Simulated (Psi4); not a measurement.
# Single-point calculation of As2

System: As2.
Method: CCSD(T)/cc-pVTZ, RHF (Psi4 1.11).

The geometry was optimised with M06-2X/6-31G**.

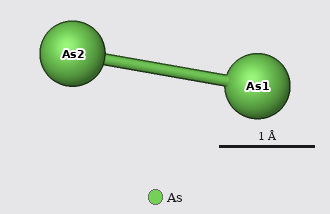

Figure 1. The structure as given in the input (ball-and-stick view, seen at a tilt; atoms are numbered from 1 in the order of the input). Bond lengths as drawn: As–As 2.09 Å.

Key numbers:

- outcome: converged
- total energy: −4468.916323 hartree
- SCF energy: −4468.493093 hartree
- MP2 energy: −4468.887228 hartree
- CCSD energy: −4468.890395 hartree
- correlation energy: −0.423230 hartree
- (T) correction: −0.025928 hartree
- basis functions: 86
- T1 diagnostic: 0.012
- HOMO of the SCF reference: −9.32 eV
- LUMO of the SCF reference: 0.23 eV
- hardware: 1 thread of Intel Xeon (Granite Rapids), 16 GiB of memory available, shared host
- wall time: 54 s
- peak memory: 1.1 GiB

Input file (calc.dat):
```
memory 1600 MB

molecule system {
  0 1
  As
  As 1 r2

  r2 = 2.08793
}

set scf_type pk
set freeze_core true

E, wfn = energy("ccsd(t)/cc-pVTZ", return_wfn=True)
print_variables()
```

Launch command:
```bash
psi4 calc.dat calc.out -n 1
```

The program's output:
```
Psi4 1.11 release

   => Loading Basis Set <=

    Name: CC-PVTZ
    Role: ORBITAL
    Keyword: BASIS

         ---------------------------------------------------------
                                   SCF
                              RHF Reference
                        1 Threads,   1525 MiB Core
         ---------------------------------------------------------

  ==> Geometry <==

    Molecular point group: d2h
    Full point group: D_inf_h

    Geometry (in Angstrom), charge = 0, multiplicity = 1:

       Center              X                  Y                   Z               Mass
    ------------   -----------------  -----------------  -----------------  -----------------
         AS           0.000000000000     0.000000000000    -1.043965000000    74.921594570000
         AS           0.000000000000     0.000000000000     1.043965000000    74.921594570000

  Running in d2h symmetry.

  Rotational constants: A = ************  B =      0.10323  C =      0.10323 [cm^-1]
  Rotational constants: A = ************  B =   3094.62703  C =   3094.62703 [MHz]
  Nuclear repulsion =  276.002539558141336

  Charge       = 0
  Multiplicity = 1
  Electrons    = 66
  Nalpha       = 33
  Nbeta        = 33

  ==> Algorithm <==

  SCF Algorithm Type is PK.
  DIIS enabled.
  MOM disabled.
  Fractional occupation disabled.
  Guess Type is SAD.
  Energy threshold   = 1.00e-08
  Density threshold  = 1.00e-08
  Integral threshold = 1.00e-12

  ==> Primary Basis <==

  Basis Set: CC-PVTZ
    Blend: CC-PVTZ
    Number of shells: 30
    Number of basis functions: 86
    Number of Cartesian functions: 98
    Spherical Harmonics?: true
    Max angular momentum: 3

  ==> Integral Setup <==

  Using in-core PK algorithm.
   Calculation information:
      Number of atoms:                   2
      Number of AO shells:              30
      Number of primitives:            238
      Number of atomic orbitals:        98
      Number of basis functions:        86

      Integral cutoff                 1.00e-12
      Number of threads:                 1

  Performing in-core PK
  Using 13998822 doubles for integral storage.
  We computed 108282 shell quartets total.
  Whereas there are 108345 unique shell quartets.

  ==> DiskJK: Disk-Based J/K Matrices <==

    J tasked:                  Yes
    K tasked:                  Yes
    wK tasked:                  No
    Memory [MiB]:             1144
    Schwarz Cutoff:          1E-12

  Minimum eigenvalue in the overlap matrix is 2.7294709760E-03.
  Reciprocal condition number of the overlap matrix is 8.1458218151E-04.
    Using symmetric orthogonalization.

  ==> Pre-Iterations <==

  SCF Guess: Superposition of Atomic Densities via on-the-fly atomic UHF (no occupation information).

   -------------------------
    Irrep   Nso     Nmo
   -------------------------
     Ag        19      19
     B1g        4       4
     B2g       10      10
     B3g       10      10
     Au         4       4
     B1u       19      19
     B2u       10      10
     B3u       10      10
   -------------------------
    Total      86      86
   -------------------------

  ==> Iterations <==

                        Total Energy        Delta E     RMS |[F,P]|

   @RHF iter SAD: -4460.72797749762140   -4.46073e+03   0.00000e+00
   @RHF iter   1: -4467.42179553289225   -6.69382e+00   6.52577e-02 DIIS/ADIIS
   @RHF iter   2: -4468.25543500335516   -8.33639e-01   3.49929e-02 DIIS/ADIIS
   @RHF iter   3: -4468.48626262056132   -2.30828e-01   5.48740e-03 DIIS/ADIIS
   @RHF iter   4: -4468.49303269833035   -6.77008e-03   2.52289e-04 DIIS/ADIIS
   @RHF iter   5: -4468.49308861909867   -5.59208e-05   6.86541e-05 DIIS
   @RHF iter   6: -4468.49309313643062   -4.51733e-06   1.11674e-05 DIIS
   @RHF iter   7: -4468.49309330422693   -1.67796e-07   7.28081e-07 DIIS
   @RHF iter   8: -4468.49309330538290   -1.15597e-09   2.05719e-07 DIIS
   @RHF iter   9: -4468.49309330548931   -1.06411e-10   1.93670e-08 DIIS
   @RHF iter  10: -4468.49309330548840    9.09495e-13   1.93561e-09 DIIS
  Energy and wave function converged.

  ==> Post-Iterations <==

    Orbital Energies [Eh]
    ---------------------

    Doubly Occupied:

       1Ag  -432.595039     1B1u -432.595039     2Ag   -56.318977
       2B1u  -56.318972     1B3g  -50.163392     1B2g  -50.163392
       1B2u  -50.163391     1B3u  -50.163391     3B1u  -50.162161
       3Ag   -50.162160     4Ag    -8.040551     4B1u   -8.040270
       2B3u   -5.893406     2B2u   -5.893406     2B2g   -5.893211
       2B3g   -5.893211     5Ag    -5.890958     5B1u   -5.889443
       6Ag    -2.130074     7Ag    -2.127866     1B1g   -2.127866
       1Au    -2.126794     6B1u   -2.126794     3B3u   -2.125792
       3B2u   -2.125792     3B2g   -2.119594     3B3g   -2.119594
       7B1u   -2.114751     8Ag    -0.862987     8B1u   -0.606294
       9Ag    -0.379066     4B3u   -0.342668     4B2u   -0.342668

    Virtual:

       4B3g    0.008516     4B2g    0.008516     9B1u    0.138105
      10Ag     0.254488     5B3u    0.290181     5B2u    0.290181
      11Ag     0.291824    10B1u    0.350020    12Ag     0.355452
       2B1g    0.355452     5B2g    0.374003     5B3g    0.374003
       6B3u    0.423097     6B2u    0.423097    11B1u    0.491951
      12B1u    0.508669     2Au     0.508669    13Ag     0.694882
       6B3g    0.701242     6B2g    0.701242    13B1u    0.916059
      14Ag     1.249392     3B1g    1.249392    15Ag     1.251221
       7B3u    1.251585     7B2u    1.251585     8B3u    1.338644
       8B2u    1.338644     7B2g    1.435861     7B3g    1.435861
       4B1g    1.566262    16Ag     1.566262     3Au     1.602048
      14B1u    1.602048    15B1u    1.656352     4Au     1.676097
      16B1u    1.676097     9B3u    1.691154     9B2u    1.691154
      17Ag     1.697636     8B2g    1.707325     8B3g    1.707325
      10B3u    1.725909    10B2u    1.725909     9B2g    1.735771
       9B3g    1.735771    17B1u    2.020574    18B1u    2.052672
      10B2g    2.147513    10B3g    2.147513    18Ag     2.183982
      19Ag     2.371612    19B1u    4.013200

    Final Occupation by Irrep:
             Ag   B1g   B2g   B3g    Au   B1u   B2u   B3u
    DOCC [     9,    1,    3,    3,    1,    8,    4,    4 ]
    NA   [     9,    1,    3,    3,    1,    8,    4,    4 ]
    NB   [     9,    1,    3,    3,    1,    8,    4,    4 ]

  @RHF Final Energy: -4468.49309330548840

   => Energetics <=

    Nuclear Repulsion Energy =            276.0025395581413363
    One-Electron Energy =               -6780.9533252543997150
    Two-Electron Energy =                2036.4576923907695800
    Total Energy =                      -4468.4930933054884008

Computation Completed

Properties will be evaluated at   0.000000,   0.000000,   0.000000 [a0]

Properties computed using the SCF density matrix

 Multipole Moments:

 ------------------------------------------------------------------------------------
     Multipole            Electronic (a.u.)      Nuclear  (a.u.)        Total (a.u.)
 ------------------------------------------------------------------------------------

 L = 1.  Multiply by 2.5417464519 to convert [e a0] to [Debye]
 Dipole X            :          0.0000000            0.0000000            0.0000000
 Dipole Y            :          0.0000000            0.0000000            0.0000000
 Dipole Z            :          0.0000000            0.0000000            0.0000000
 Magnitude           :                                                    0.0000000

 ------------------------------------------------------------------------------------

	total time  =         36 seconds =       0.60 minutes
 MINTS: Wrapper to libmints.

   Calculation information:
      Number of threads:                 1
      Number of atoms:                   2
      Number of AO shells:              30
      Number of SO shells:              15
      Number of primitives:            238
      Number of atomic orbitals:        98
      Number of basis functions:        86

      Number of irreps:                  8
      Integral cutoff                 1.00e-12
      Number of functions per irrep: [  19    4   10   10    4   19   10   10 ]

 OEINTS: Overlap, kinetic, potential, dipole, and quadrupole integrals
         stored in file 35.

      Computing two-electron integrals...done
      Computed 771749 non-zero two-electron integrals.
        Stored in file 33.

	Wfn Parameters:
	--------------------
	Wavefunction         = CCSD_T
	Number of irreps     = 8
	Number of MOs        = 86
	Number of active MOs = 68
	AO-Basis             = NONE
	Semicanonical        = false
	Reference            = RHF
	Print Level          = 1

	IRREP	# MOs	# FZDC	# DOCC	# SOCC	# VIRT	# FZVR
	-----	-----	------	------	------	------	------
	 Ag	   19	    5	    4	    0	    10	    0
	 B1g	   4	    0	    1	    0	    3	    0
	 B2g	   10	    2	    1	    0	    7	    0
	 B3g	   10	    2	    1	    0	    7	    0
	 Au	   4	    0	    1	    0	    3	    0
	 B1u	   19	    5	    3	    0	    11	    0
	 B2u	   10	    2	    2	    0	    6	    0
	 B3u	   10	    2	    2	    0	    6	    0
	Transforming integrals...
	IWL integrals will be deleted.
	(OO|OO)...
	Presorting SO-basis two-electron integrals.
	Sorting File: SO Ints (nn|nn) nbuckets = 1
	Constructing frozen core operators
	Starting first half-transformation.
	Sorting half-transformed integrals.
	First half integral transformation complete.
	Starting second half-transformation.
	Two-electron integral transformation complete.
	(OO|OV)...
	Starting second half-transformation.
	Two-electron integral transformation complete.
	(OO|VV)...
	Starting second half-transformation.
	Two-electron integral transformation complete.
	(OV|OO)...
	Starting first half-transformation.
	Sorting half-transformed integrals.
	First half integral transformation complete.
	Starting second half-transformation.
	Two-electron integral transformation complete.
	(OV|OV)...
	Starting second half-transformation.
	Two-electron integral transformation complete.
	(OV|VV)...
	Starting second half-transformation.
	Two-electron integral transformation complete.
	(VV|OO)...
	Starting first half-transformation.
	Sorting half-transformed integrals.
	First half integral transformation complete.
	Starting second half-transformation.
	Two-electron integral transformation complete.
	(VV|OV)...
	Starting second half-transformation.
	Two-electron integral transformation complete.
	(VV|VV)...
	Starting second half-transformation.
	Two-electron integral transformation complete.
	Frozen core energy     =  -4461.12669241726780

	Size of irrep 0 of <ab|cd> integrals:      0.167 (MW) /      1.338 (MB)
	Size of irrep 1 of <ab|cd> integrals:      0.088 (MW) /      0.701 (MB)
	Size of irrep 2 of <ab|cd> integrals:      0.122 (MW) /      0.980 (MB)
	Size of irrep 3 of <ab|cd> integrals:      0.122 (MW) /      0.980 (MB)
	Size of irrep 4 of <ab|cd> integrals:      0.086 (MW) /      0.691 (MB)
	Size of irrep 5 of <ab|cd> integrals:      0.165 (MW) /      1.319 (MB)
	Size of irrep 6 of <ab|cd> integrals:      0.124 (MW) /      0.991 (MB)
	Size of irrep 7 of <ab|cd> integrals:      0.124 (MW) /      0.991 (MB)
	Total:                                     0.999 (MW) /      7.992 (MB)

	Size of irrep 0 of <ia|bc> integrals:      0.048 (MW) /      0.383 (MB)
	Size of irrep 1 of <ia|bc> integrals:      0.024 (MW) /      0.189 (MB)
	Size of irrep 2 of <ia|bc> integrals:      0.035 (MW) /      0.280 (MB)
	Size of irrep 3 of <ia|bc> integrals:      0.035 (MW) /      0.280 (MB)
	Size of irrep 4 of <ia|bc> integrals:      0.024 (MW) /      0.193 (MB)
	Size of irrep 5 of <ia|bc> integrals:      0.049 (MW) /      0.390 (MB)
	Size of irrep 6 of <ia|bc> integrals:      0.034 (MW) /      0.276 (MB)
	Size of irrep 7 of <ia|bc> integrals:      0.034 (MW) /      0.276 (MB)
	Total:                                     0.283 (MW) /      2.267 (MB)

	Size of irrep 0 of tijab amplitudes:       0.015 (MW) /      0.121 (MB)
	Size of irrep 1 of tijab amplitudes:       0.007 (MW) /      0.057 (MB)
	Size of irrep 2 of tijab amplitudes:       0.009 (MW) /      0.073 (MB)
	Size of irrep 3 of tijab amplitudes:       0.009 (MW) /      0.073 (MB)
	Size of irrep 4 of tijab amplitudes:       0.006 (MW) /      0.052 (MB)
	Size of irrep 5 of tijab amplitudes:       0.014 (MW) /      0.110 (MB)
	Size of irrep 6 of tijab amplitudes:       0.010 (MW) /      0.079 (MB)
	Size of irrep 7 of tijab amplitudes:       0.010 (MW) /      0.079 (MB)
	Total:                                     0.080 (MW) /      0.643 (MB)

	Nuclear Rep. energy          =    276.00253955814134
	SCF energy                   =  -4468.49309330548840
	One-electron energy          =   -519.18068152920102
	Two-electron energy          =    235.81174108281581
	Reference energy             =  -4468.49309330551205

	total time  =          0 seconds =       0.00 minutes
            **************************
            *                        *
            *        CCENERGY        *
            *                        *
            **************************

    Nuclear Rep. energy (wfn)     =  276.002539558141336
    SCF energy          (wfn)     = -4468.493093305488401
    Reference energy    (file100) = -4468.493093305512048

    Input parameters:
    -----------------
    Wave function   =     CCSD_T
    Reference wfn   =     RHF
    Brueckner       =     No
    Memory (Mbytes) =     1600.0
    Maxiter         =     50
    R_Convergence   =     1.0e-07
    E_Convergence   =     1.0e-06
    Restart         =     Yes
    DIIS            =     Yes
    AO Basis        =     NONE
    ABCD            =     NEW
    Cache Level     =     2
    Cache Type      =     LOW
    Print Level     =     1
    Num. of threads =     1
    # Amps to Print =     10
    Print MP2 Amps? =     No
    Analyze T2 Amps =     No
    Print Pair Ener =     No
    Local CC        =     No
    SCS-MP2         =     False
    SCSN-MP2        =     False
    SCS-CCSD        =     False

MP2 correlation energy -0.3941350654163246
                Solving CC Amplitude Equations
                ------------------------------
  Iter             Energy              RMS        T1Diag      D1Diag    New D1Diag    D2Diag
  ----     ---------------------    ---------   ----------  ----------  ----------   --------
     0        -0.394135065416325    0.000e+00    0.000000    0.000000    0.000000    0.196078
     1        -0.377999771499216    8.407e-02    0.009976    0.028816    0.028816    0.189273
     2        -0.393466714290422    3.649e-02    0.010104    0.029275    0.029275    0.204925
     3        -0.397167893056127    1.434e-02    0.011838    0.035027    0.035027    0.213775
     4        -0.397082331103348    4.496e-03    0.012002    0.035626    0.035626    0.216738
     5        -0.397298122139438    1.349e-03    0.012011    0.035711    0.035711    0.217656
     6        -0.397293204842425    3.971e-04    0.011991    0.035655    0.035655    0.217811
     7        -0.397299306960338    1.038e-04    0.011987    0.035643    0.035643    0.217858
     8        -0.397302302100767    2.768e-05    0.011987    0.035644    0.035644    0.217866
     9        -0.397301339584331    6.417e-06    0.011986    0.035643    0.035643    0.217866
    10        -0.397301388942159    1.770e-06    0.011986    0.035643    0.035643    0.217866
    11        -0.397301368358481    4.962e-07    0.011986    0.035643    0.035643    0.217866
    12        -0.397301385278172    1.537e-07    0.011986    0.035643    0.035643    0.217866
    13        -0.397301387067598    3.261e-08    0.011986    0.035643    0.035643    0.217866

    Iterations converged.

    Largest TIA Amplitudes:
             12  42        -0.0318236303
             14  48        -0.0318236303
             10  30        -0.0257951102
             10  31        -0.0143300870
             12  41        -0.0121470644
             14  47        -0.0121470644
             10  32         0.0094046285
              2   3        -0.0067390236
             12  43        -0.0063937114
             14  49        -0.0063937114

    Largest TIjAb Amplitudes:
     12  12  20  20        -0.1268026640
     14  14  13  13        -0.1268026640
     12  14  20  13        -0.0710828880
     14  12  13  20        -0.0710828880
     12  12  20  21         0.0384695492
     12  12  21  20         0.0384695492
     14  14  13  14         0.0384695492
     14  14  14  13         0.0384695492
     10  10  13  13        -0.0372151717
     10  10  20  20        -0.0372151717

    SCF energy       (wfn)                    = -4468.493093305488401
    Reference energy (file100)                = -4468.493093305512048

    Opposite-spin MP2 correlation energy      =   -0.275367831938983
    Same-spin MP2 correlation energy          =   -0.118767233477342
    Singles MP2 correlation energy            =   -0.000000000000000
    MP2 correlation energy                    =   -0.394135065416325
      * MP2 total energy                      = -4468.887228370928824

    Opposite-spin CCSD correlation energy     =   -0.292283703099836
    Same-spin CCSD correlation energy         =   -0.105017683967761
    Singles CCSD correlation energy           =    0.000000000000000
    CCSD correlation energy                   =   -0.397301387067598
      * CCSD total energy                     = -4468.890394692579321

            **************************
            *                        *
            *        CCTRIPLES       *
            *                        *
            **************************

    Wave function   =    CCSD_T
    Reference wfn   =      RHF

    Nuclear Rep. energy (wfn)                =  276.002539558141336
    SCF energy          (wfn)                = -4468.493093305488401
    Reference energy    (file100)            = -4468.493093305512048
    CCSD energy         (file100)            =   -0.397301387067598
    Total CCSD energy   (file100)            = -4468.890394692579321

    Number of ijk index combinations:              680
    Approx. words needed per explicit thread:            5324
    Number of threads for explicit ijk threading:    1

    MKL num_threads set to 1 for explicit threading.

    (T) energy                                =   -0.025928319223520
      * CCSD(T) total energy                  = -4468.916323011802888

  Variable Map:
  ----------------------------------------------------------------------------
  "(T) CORRECTION ENERGY"                 =>      -0.025928319224
  "CC D1 DIAGNOSTIC"                      =>       0.035643465754
  "CC D2 DIAGNOSTIC"                      =>       0.217866489976
  "CC NEW D1 DIAGNOSTIC"                  =>       0.035643465754
  "CC T1 DIAGNOSTIC"                      =>       0.011986182489
  "CCSD CORRELATION ENERGY"               =>      -0.397301387068
  "CCSD DOUBLES ENERGY"                   =>      -0.397301387068
  "CCSD ITERATIONS"                       =>      13.000000000000
  "CCSD OPPOSITE-SPIN CORRELATION ENERGY" =>      -0.292283703100
  "CCSD SAME-SPIN CORRELATION ENERGY"     =>      -0.105017683968
  "CCSD SINGLES ENERGY"                   =>       0.000000000000
  "CCSD TOTAL ENERGY"                     =>   -4468.890394692579
  "CCSD(T) CORRELATION ENERGY"            =>      -0.423229706291
  "CCSD(T) TOTAL ENERGY"                  =>   -4468.916323011803
  "CURRENT CORRELATION ENERGY"            =>      -0.423229706291
  "CURRENT ENERGY"                        =>   -4468.916323011803
  "CURRENT REFERENCE ENERGY"              =>   -4468.493093305488
  "DD SOLVATION ENERGY"                   =>       0.000000000000
  "HF KINETIC ENERGY"                     =>    4468.488048661825
  "HF POTENTIAL ENERGY"                   =>   -8936.981141967313
  "HF TOTAL ENERGY"                       =>   -4468.493093305488
  "HF VIRIAL RATIO"                       =>       2.000001128937
  "MP2 CORRELATION ENERGY"                =>      -0.394135065416
  "MP2 DOUBLES ENERGY"                    =>      -0.394135065416
  "MP2 OPPOSITE-SPIN CORRELATION ENERGY"  =>      -0.275367831939
  "MP2 SAME-SPIN CORRELATION ENERGY"      =>      -0.118767233477
  "MP2 SINGLES ENERGY"                    =>      -0.000000000000
  "MP2 TOTAL ENERGY"                      =>   -4468.887228370929
  "NUCLEAR REPULSION ENERGY"              =>     276.002539558141
  "ONE-ELECTRON ENERGY"                   =>   -6780.953325254400
  "PCM POLARIZATION ENERGY"               =>       0.000000000000
  "PE ENERGY"                             =>       0.000000000000
  "SCF ITERATION ENERGY"                  =>   -4468.493093305488
  "SCF ITERATIONS"                        =>      10.000000000000
  "SCF TOTAL ENERGY"                      =>   -4468.493093305488
  "TWO-ELECTRON ENERGY"                   =>    2036.457692390770

  Array Variable Map:
  ----------------------------------------------------------------------------
  "CURRENT DIPOLE"                        =>       0.000000000000 ... 0.000000000000 1 by 3
  "SCF DIPOLE"                            =>       0.000000000000 ... 0.000000000000 1 by 3
  "SCF TOTAL ENERGIES"                    =>   -4460.727977497621 ... -4468.493093305488 1 by 11

    Psi4 run time: 0:00:53.46
```

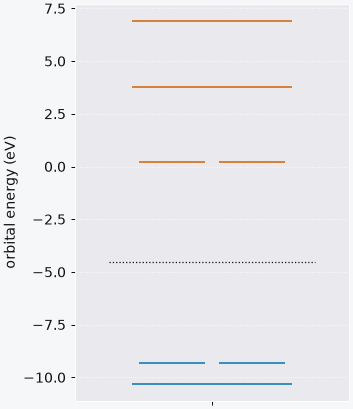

Figure 2. Orbital energies near the frontier (SCF reference); the dotted line parts filled from empty levels, and levels within 0.02 eV of each other stand side by side. Highest filled −9.32 eV, lowest empty 0.23 eV, 9.55 eV apart.
